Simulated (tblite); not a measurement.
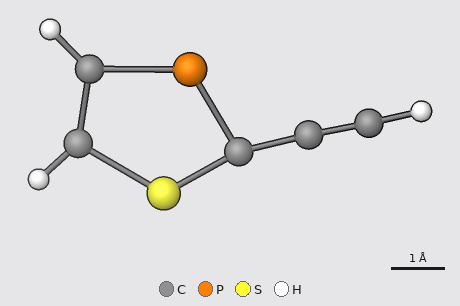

This is the input geometry for a relaxation of C5H3PS. Style: ball-and-stick. Shown at a tilt.

Method: GFN2-xTB geometry optimisation, gas phase (tblite).

```xyz
10

C     3.3356    0.0275    0.0212
C     2.1754   -0.1993    0.1444
C     0.8323   -0.4952    0.3364
P    -0.0729    0.8308   -0.5683
C    -1.9957    0.8051   -0.5616
C    -2.2416   -0.4247    0.2527
S    -0.6220   -1.2106    0.7991
H     4.3464    0.2584   -0.0996
H    -2.7367    1.4359   -1.0005
H    -3.0119   -1.0234    0.6536
```

### What does the optimiser find from here?

The atom that moves furthest after the best rigid fit is C3 (0.70 Å). By element the largest moves are C 0.70 Å, P 0.58 Å, H 0.57 Å, S 0.24 Å. Some distances before and after: P4–S7 2.518 → 2.966 Å, C6–S7 1.881 → 1.713 Å, P4–C5 1.923 → 1.765 Å, C5–C6 1.495 → 1.353 Å. Bond angles that change, for instance: C2–C3–S7 164.4° → 118.2°, P4–C3–S7 90.9° → 117.6°, C3–P4–C5 118.7° → 92.7°. The energy falls by 385.2 kJ/mol in 31 geometry steps.

The structure at the end:

```xyz
10

C     3.1617   -0.1447    0.1376
C     1.9639   -0.0549    0.0603
C     0.5738    0.0409   -0.0229
P    -0.2625    1.2888   -0.8742
C    -1.8442    0.6308   -0.4511
C    -1.8837   -0.4910    0.3040
S    -0.3841   -1.1696    0.7798
H     4.2067   -0.2107    0.1963
H    -2.7492    1.1126   -0.7864
H    -2.7736   -0.9977    0.6341
```

The end point in the same view:

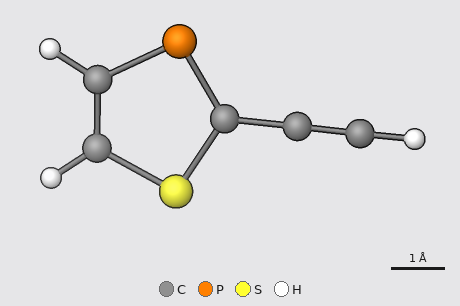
